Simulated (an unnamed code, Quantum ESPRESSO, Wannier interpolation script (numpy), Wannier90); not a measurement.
# free-standing square Os monolayer, spacing 2.603 A: Hall conductivities by two programs, part 2 of 2

Aim: run one cell of free-standing square Os monolayer, spacing 2.603 A through two programs and see how far the Hall conductivities agree.

unnamed code, and Quantum ESPRESSO with Wannier90; PBE, plane waves, spinors with spin–orbit coupling; Wannier interpolation.

So far. Step 4 (Interpolation on dense meshes): On the meshes from coarse to fine the spin Hall component z:xy at 300 K reads 1.127, 1.131 and 1.129 (hbar/e) e²/h. The last step changes it by under 1 %, so at the Fermi energy the sum has settled for this model. Step 5 (SCF on spinors, Quantum ESPRESSO): The largest moment falls to 0.067 μB, under the 0.15 μB that was set as the limit, so the next steps treat the state as non-magnetic and average over time reversal.

**9. Berry-phase sums**

Level of this step: Wannier interpolation of PBE plane-wave DFT on spinors with spin-orbit coupling, PseudoDojo norm-conserving fully relativistic potentials; rigid bands, intrinsic parts; majority spin along the axis (Wannier interpolation script (numpy)).

The same sums are made on Wannier90's model.

A script takes Wannier90's subspace and gauge as they are, with no iterations of its own, and reads the exact spin matrices. Pairs of states closer than 0.02 eV are damped in the spin and orbital sums (the key broadening serves the optics alone). Meshes are rounded to multiples of the Wannier mesh, and the results are averaged over the point group, which imposes its zeros and equalities. The key l_leaves_out drops the listed p shells from the orbital operator. The cell holds 14.0 Å along the normal, vacuum included. Logs give S/cm of that cell; tables and results give the sheet's conductance, and components with a current or field along the normal have no meaning. The axis is that of the majority spin, which the programs print as a positive magnetization.

File berry.in:

```
seed = w
model = wannier90
reduce_mesh = true
fermi_energy = -1.05840
temperature = 300
threads = 2
electrons = 8
meshes = 65 65 1  135 135 1  200 200 1
outer_window = -8.03 28.21
frozen_window = -8.03 1.94
l_leaves_out = 2  # p shells of the metals
broadening = 0.05
```

Started as:

```console
python berry.py berry.in
```

Output:

```text
Wannier interpolation of Berry-phase quantities

 bands 81, functions 18, k-points 25 (5 5 1), neighbours 6
 states in the outer window: 62 to 80; frozen: 10 to 14
 subspace: Omega_I = 18.2736 A^2 [...]; least singular value of the projections 9.50e-02; [...]; share on the trial orbitals 0.9880
 total spread 29.2837 A^2
   n      centre (A)                     spread (A^2)
   1    0.0000    0.0000    7.0000     2.0517
   2    0.0000    0.0000    7.0000     2.0540
   3    0.0000    0.0000    7.0000     2.4448
   4    0.0000    0.0000    7.0000     2.4524
   5    0.0000    0.0000    7.0000     2.5812
   6    0.0000    0.0000    7.0000     2.5835
[...]
sums are averaged over 32 operations of the point group (16 with time reversal)
 Fermi level of the model for 8 electrons at 300 K: -1.0117 eV (+47 meV from the typed one)
 model ready after 2 s

 anomalous Hall conductivity at the Fermi level (S/cm)
   mesh            T = 0: yz          zx          xy    |  T: yz          zx          xy       seconds   points summed
   65   65    1          0.0         0.0         0.0  |         0.0         0.0         0.0       2.3      4225
  135  135    1          0.0         0.0         0.0  |         0.0         0.0         0.0       1.4      2625
  200  200    1          0.0         0.0         0.0  |         0.0         0.0         0.0       2.6      5775
 mesh 65 65 1: spin Hall z:xy x:yz y:zx     285.8       7.6      27.8; orbital    1127.3    -310.9    -682.3; Nernst   0.000   0.000   0.000
 mesh 135 135 1: spin Hall z:xy x:yz y:zx     287.2       7.8      27.9; orbital    1126.7    -310.9    -684.8; Nernst   0.000   0.000   0.000
 mesh 200 200 1: spin Hall z:xy x:yz y:zx     288.4       7.7      27.7; orbital    1126.5    -310.9    -683.8; Nernst   0.000   0.000   0.000
 largest part removed by the averaging on the shifted mesh 65 65 1 (noise of model and mesh): ahc 36, shc 1, ohc 8

 at the Fermi level, T = 300 K: states below 8.000, density of states 1.746 /eV a cell
[...]
plasma energies xx yy zz (eV):    4.043    4.043    0.000
[...]
spin Hall conductivity ((hbar/e) S/cm); rows current, columns field
   x         0.0        0.0        0.0
             0.0        0.0        7.7
             0.0      -27.7        0.0
   y         0.0        0.0       -7.7
             0.0        0.0        0.0
            27.7        0.0        0.0
   z         0.0      288.4        0.0
          -288.4        0.0        0.0
             0.0        0.0        0.0
 orbital (atom-centred) Hall conductivity ((hbar/e) S/cm); rows current, columns field
   x         0.0        0.0        0.0
             0.0        0.0     -310.9
             0.0      683.8        0.0
   y         0.0        0.0      310.9
             0.0        0.0        0.0
          -683.8        0.0        0.0
   z         0.0     1126.5        0.0
         -1126.5        0.0        0.0
             0.0        0.0        0.0
[...]
done after 8 s
```

Run time: 8.6 s. Hardware: 2 threads of Intel Xeon at 2.70GHz, shared host; peak memory 0.13 GiB.

Counting electrons on the dense mesh moves the Fermi energy by +47 meV from the typed one; the mesh and smearing of the self-consistent run and the miss of the model all enter. All sums of the script use the moved value.

The model follows the run's bands within 1.5 eV of the Fermi energy to 42 meV r.m.s. and 248 meV at worst, inside the 50 and 400 meV that were set as limits.

On the meshes from coarse to fine the spin Hall component z:xy at 300 K reads 1.033, 1.038 and 1.042 (hbar/e) e²/h. The last step changes it by under 1 %, so at the Fermi energy the sum has settled for this model.

**10. Side by side**

Potentials: norm-conserving in the unnamed code, norm-conserving in Quantum ESPRESSO (the same PseudoDojo files). Cutoffs 810 and 857.2 eV, self-consistent meshes 8×8×1 and 8×8×1, smearing 0.05 and 0.05 eV.

```csv
quantity,unnamed code,Quantum ESPRESSO
spin Hall conductivity ((hbar/e) e²/h),1.129,1.042
"miss along the path near the Fermi energy, r.m.s. (eV)",0.02652,0.0422
```

The runs together. Spin Hall conductivity against shift of the Fermi energy, zero at the neutral filling; values in (hbar/e) e²/h:

```csv
shift of the Fermi energy (eV),unnamed code,Quantum ESPRESSO
-1.4,0.279,0.260
-1.2,0.739,0.746
-1.0,0.71,0.719
-0.8,0.808,0.798
-0.6,0.998,0.927
-0.4,1.43,1.32
-0.2,1.31,1.40
0.0,1.13,1.04
0.2,0.511,0.417
0.4,0.39,0.37
0.6,0.502,0.503
0.8,0.815,0.832
1.0,1.10,1.17
1.2,1.18,1.33
1.4,0.757,1.07
```

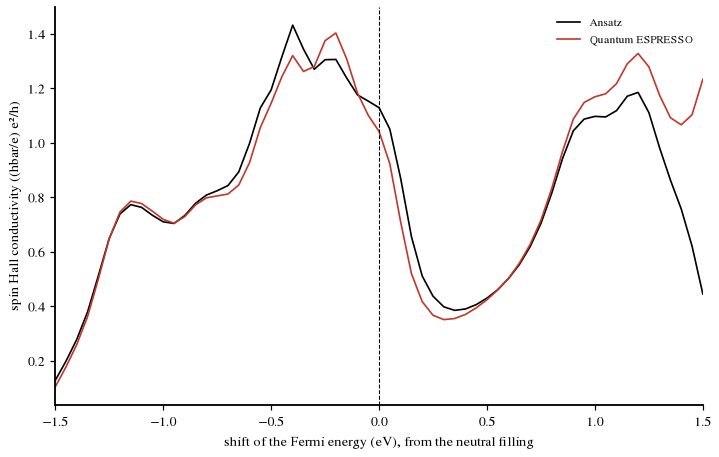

Spin Hall conductivity against shift of the Fermi energy.

**11. Size in conductance quanta**

The log gives 288.4 (ħ/e) × S/cm for a cell 14.00 Å high. A sheet's conductance is that value times the height: 288.4 S/cm × 14.00×10⁻⁸ cm = 4.038×10⁻⁵ S. One quantum is e²/h = 3.874×10⁻⁵ S, so the sheet carries 1.042 (ħ/e) × e²/h, whatever the vacuum. The Fermi energy cuts bands here, so a value near a whole number is no sign of quantisation.

**12. Summary of results**

```json
{
 "spin Hall conductivity, the unnamed code": "1.129 (hbar/e) e²/h",
 "spin Hall conductivity, Quantum ESPRESSO": "1.042 (hbar/e) e²/h"
}
```

In words: The spin Hall conductivities, 1.13 and 1.04, differ by 7.7 % of the larger. Over the scan the two curves (z:xy) lie furthest apart at a shift of 1.50 eV (0.445 against 1.23), which is 55 % of the larger curve's peak. Both models are summed by one script on like meshes, so this tests the states and the Wannier functions, not the sum. The spin operators differ too: projected for the unnamed code, exact for Quantum ESPRESSO. The orbital Hall values in the logs, 3.24 and 4.07, rest on different operators (the key l_leaves_out is set in one alone) and can't be compared. Only the intrinsic part is computed; wherever there are carriers, scattering adds side-jump and skew parts of either sign. The typed moments were lost or fell under 0.15 μB, so the values are those of a state taken as non-magnetic. The atoms were not relaxed.

[Logs and program files are shortened in this print: banners, set-up blocks, solver, clock and traceback lines can be left out without a mark of their own.]

[Logs are printed without paths, hosts, clocks, repeated set-up lines and the standing remarks that a program may print on its own settings, such as how far it seeks lower states.]

[Hosts, paths, dates, database ids (printed as entryN), source tags and the programs' standing remarks are cut or masked in the printed files.]

[Where a cell is said to come from a database of computed structures, the database is the Materials Project.]

[Lattice constants of own cells that a recipe calls measured were typed without a cited source.]

[This study's Quantum ESPRESSO runs used version 7.5.]
